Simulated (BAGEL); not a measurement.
# C2H3AlF2 (SMILES C=[CH][Al]([F])[F]), step by step

Wanted: the energy (HF/6-31G*), then the energy (NEVPT2(2,2)/6-31G*), then the energy (CASPT2(2,2)/6-31G*) of C2H3AlF2. 

The results are computed with BAGEL 1.2.2.

1 further run of the same task is left out (set aside as unsound or not needed).

## 1. The system as given

The species is C2H3AlF2 (8 atoms), meant as a singlet with charge 0. SMILES: `C=[CH][Al]([F])[F]`. The C1–H7 distance was set to 1.469 Å, away from the relaxed value.

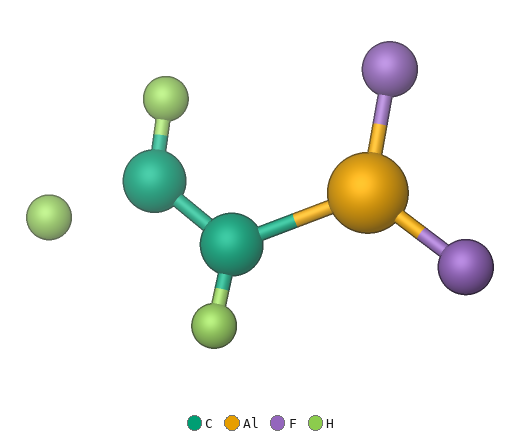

Viewed from a chosen angle; carbon teal, aluminium amber, fluorine purple, hydrogen green.

## 2. The energy at HF/6-31G(d) (density fitting with svp-jkfit, spherical functions) (run 1)

Contents of calc.json:

```json
{ "bagel": [

{
  "title": "molecule",
  "basis": "6-31gs.json",
  "df_basis": "svp-jkfit",
  "angstrom": "true",
  "geometry": [
    { "atom": "C", "xyz": [       0.428045,       0.155332,       0.975977 ] },
    { "atom": "C", "xyz": [      -0.245455,      -0.415368,      -0.025223 ] },
    { "atom": "Al", "xyz": [      -0.297855,       0.405432,      -1.755723 ] },
    { "atom": "F", "xyz": [      -1.107755,      -0.247868,      -3.025623 ] },
    { "atom": "F", "xyz": [       0.492345,       1.823832,      -2.008123 ] },
    { "atom": "H", "xyz": [       0.964045,       1.092732,       0.850577 ] },
    { "atom": "H", "xyz": [       0.494600,      -0.438800,       2.317600 ] },
    { "atom": "H", "xyz": [      -0.756655,      -1.354168,       0.180277 ] }
  ]
},

{
  "title": "hf"
},

{
  "title": "print",
  "file": "orbitals.molden",
  "orbitals": "true"
}

]}
```

The basis set 6-31G* is read from a file made from the Basis Set Exchange's data (not shown).

On the command line:

```console
$ BAGEL_NUM_THREADS=1 BAGEL calc.json > calc.out
```

Standard output:

```text
* using 1 threads per process

  ===============================================================
  ===============================================================

  *** Geometry ***

  { "atom" : "C", "xyz" : [      0.808888,      0.293535,      1.844329 ] },
  { "atom" : "C", "xyz" : [     -0.463843,     -0.784932,     -0.047665 ] },
  { "atom" : "Al", "xyz" : [     -0.562864,      0.766155,     -3.317836 ] },
[... 4 lines of this table left out ...]
  { "atom" : "H", "xyz" : [     -1.429871,     -2.559007,      0.340674 ] },

  Number of auxiliary basis functions:      486

  Since a DF basis is specified, we compute 2- and 3-index integrals:
    o Being stored without compression. Storage requirement is 0.025 GB

  Number of basis functions:       80
  Number of electrons      :       46

    * METHOD: MOLECULE                             0.25

  *** RHF ***

  === Nuclear Repulsion ===
   200.9137308026

      * DIIS with orbital gradients will be used.

  === RHF iteration (6-31gs.json) ===
      0       -518.05975359          0.02328942           0.07
      1       -518.24795600          0.01437839           0.07
      2       -518.34104868          0.00149514           0.07
[... 11 lines of this table left out ...]
     14       -518.34287982          0.00000000           0.07
    * SCF iteration converged.

    * Permanent dipole moment:
           (   -0.063901,     0.282675,    -0.738258) a.u.

    * METHOD: HF                                   1.17

    * METHOD: PRINT                                0.02

  ===============================================================
```

Run time: 1.6 s. Hardware: 1 thread of Arm Neoverse V1, shared host; peak memory 0.15 GiB.

## 3. A single-point energy at NEVPT2(2,2)/6-31G(d) (density fitting with svp-jkfit, spherical functions) (run 2)

Contents of input.json:

```json
{ "bagel": [

{
  "title": "molecule",
  "basis": "6-31gs.json",
  "df_basis": "svp-jkfit",
  "angstrom": "true",
  "geometry": [
    { "atom": "C", "xyz": [       0.428045,       0.155332,       0.975977 ] },
    { "atom": "C", "xyz": [      -0.245455,      -0.415368,      -0.025223 ] },
    { "atom": "Al", "xyz": [      -0.297855,       0.405432,      -1.755723 ] },
    { "atom": "F", "xyz": [      -1.107755,      -0.247868,      -3.025623 ] },
    { "atom": "F", "xyz": [       0.492345,       1.823832,      -2.008123 ] },
    { "atom": "H", "xyz": [       0.964045,       1.092732,       0.850577 ] },
    { "atom": "H", "xyz": [       0.494600,      -0.438800,       2.317600 ] },
    { "atom": "H", "xyz": [      -0.756655,      -1.354168,       0.180277 ] }
  ]
},

{
  "title": "hf"
},

{
  "title": "casscf",
  "nstate": 1,
  "nact": 2,
  "nclosed": 22,
  "active": [21, 26],
  "maxiter": 200,
  "natocc": "true"
},

{
  "title": "nevpt2",
  "nstate": 1,
  "nact": 2,
  "nclosed": 22,
  "active": [21, 26],
  "maxiter": 200,
  "natocc": "true",
  "ncore": 9
},

{
  "title": "print",
  "file": "orbitals.molden",
  "orbitals": "true"
}

]}
```

The basis set 6-31G* is read from a file made from the Basis Set Exchange's data (not shown).

On the command line:

```console
$ BAGEL_NUM_THREADS=1 BAGEL input.json > input.out
```

Standard output:

```text
* using 1 threads per process

  ===============================================================
  ===============================================================

  *** Geometry ***

  { "atom" : "C", "xyz" : [      0.808888,      0.293535,      1.844329 ] },
  { "atom" : "C", "xyz" : [     -0.463843,     -0.784932,     -0.047665 ] },
  { "atom" : "Al", "xyz" : [     -0.562864,      0.766155,     -3.317836 ] },
[... 4 lines of this table left out ...]
  { "atom" : "H", "xyz" : [     -1.429871,     -2.559007,      0.340674 ] },

[... 23 lines left out ...]
    * SCF iteration converged.
[... 1 line left out ...]
    * Permanent dipole moment:
[... 27 lines left out ...]
    * Second-order optimization converged. *
[... 9 lines left out ...]
     * ci vector, state   0, <S^2> = 0.0000
[... 3 lines left out ...]
    * METHOD: CASSCF                               3.52

    * freezing 9 orbitals

  === DF-NEVPT2 calculation ===

    * 3-index integral transformation done
    * assembly done

      NEVPT2 correlation energy:   -0.6267394011      0.17

          (+0)     -0.5803108460
          (+0)'    -0.0143353007
          (+1)     -0.0070600946
          (+1)'    -0.0000000000
          (+2)     -0.0002467337
          (-1)     -0.0211735187
          (-1)'     0.0000000000
          (-2)     -0.0036129075

      NEVPT2 total energy:       -518.9977993488

    * METHOD: NEVPT2                               0.30

    * METHOD: PRINT                                0.02

  ===============================================================
```

Run time: 5.4 s. Hardware: 1 thread of Arm Neoverse V1, shared host; peak memory 0.15 GiB.

## 4. A single-point energy at CASPT2(2,2)/6-31G(d) (density fitting with svp-jkfit, spherical functions) (run 3)

Contents of input.json:

```json
{ "bagel" : [

{
  "title" : "molecule",
  "basis" : "6-31gs.json",
  "df_basis" : "svp-jkfit",
  "angstrom" : true,
  "geometry" : [
    { "atom" : "C", "xyz" : [    0.428045,    0.155332,    0.975977 ] },
    { "atom" : "C", "xyz" : [   -0.245455,   -0.415368,   -0.025223 ] },
    { "atom" : "Al", "xyz" : [   -0.297855,    0.405432,   -1.755723 ] },
    { "atom" : "F", "xyz" : [   -1.107755,   -0.247868,   -3.025623 ] },
    { "atom" : "F", "xyz" : [    0.492345,    1.823832,   -2.008123 ] },
    { "atom" : "H", "xyz" : [    0.964045,    1.092732,    0.850577 ] },
    { "atom" : "H", "xyz" : [    0.494600,   -0.438800,    2.317600 ] },
    { "atom" : "H", "xyz" : [   -0.756655,   -1.354168,    0.180277 ] }
  ]
},
{
  "title" : "hf"
},
{
  "title" : "casscf",
  "nstate" : 1,
  "nact" : 2,
  "nclosed" : 22,
  "nspin" : 0,
  "active" : [21, 26],
  "maxiter" : 200,
  "natocc" : true
},
{
  "title" : "print",
  "file" : "orbitals.molden",
  "orbitals" : true
},
{
  "title" : "smith",
  "method" : "caspt2",
  "ms" : true,
  "xms" : true,
  "sssr" : true,
  "shift" : 0.2,
  "shift_imag" : true,
  "ncore" : 9
}

]}
```

The basis set 6-31G* is read from a file made from the Basis Set Exchange's data (not shown).

On the command line:

```console
$ BAGEL_NUM_THREADS=1 BAGEL input.json > input.out
```

Standard output:

```text
* using 1 threads per process

  ===============================================================
  ===============================================================

  *** Geometry ***

  { "atom" : "C", "xyz" : [      0.808888,      0.293535,      1.844329 ] },
  { "atom" : "C", "xyz" : [     -0.463843,     -0.784932,     -0.047665 ] },
  { "atom" : "Al", "xyz" : [     -0.562864,      0.766155,     -3.317836 ] },
[... 4 lines of this table left out ...]
  { "atom" : "H", "xyz" : [     -1.429871,     -2.559007,      0.340674 ] },

[... 25 lines left out ...]
    * Permanent dipole moment:
[... 37 lines left out ...]
     * ci vector, state   0, <S^2> = 0.0000
[... 21 lines left out ...]
       #      aibj      arbs      arbi      airj      risj      airs      arst      rist         Etot      error   time
[... 9 lines left out ...]
      ------------------------------------------------------------------------------------------------------------------

    * CASPT2 energy : state  0     -518.9998708586
        w/o shift correction       -518.9971089119
        reference weight              0.8435467495

    * METHOD: SMITH                                0.77

  ===============================================================
```

It took 6 s on 1 thread of Arm Neoverse V1, shared host; peak memory 0.2 GiB.

## 5. Outcome

```
                               quantity          value
         run 1, HF/6-31G*: total energy  -518.34288 Eh
        run 1, HF/6-31G*: dipole moment         2.02 D
          run 1, HF/6-31G*: HOMO energy      -10.87 eV
          run 1, HF/6-31G*: LUMO energy        2.08 eV
        run 1, HF/6-31G*: HOMO–LUMO gap       12.95 eV
run 2, NEVPT2(2,2)/6-31G*: total energy  -518.99780 Eh
run 3, CASPT2(2,2)/6-31G*: total energy  -518.99987 Eh
```
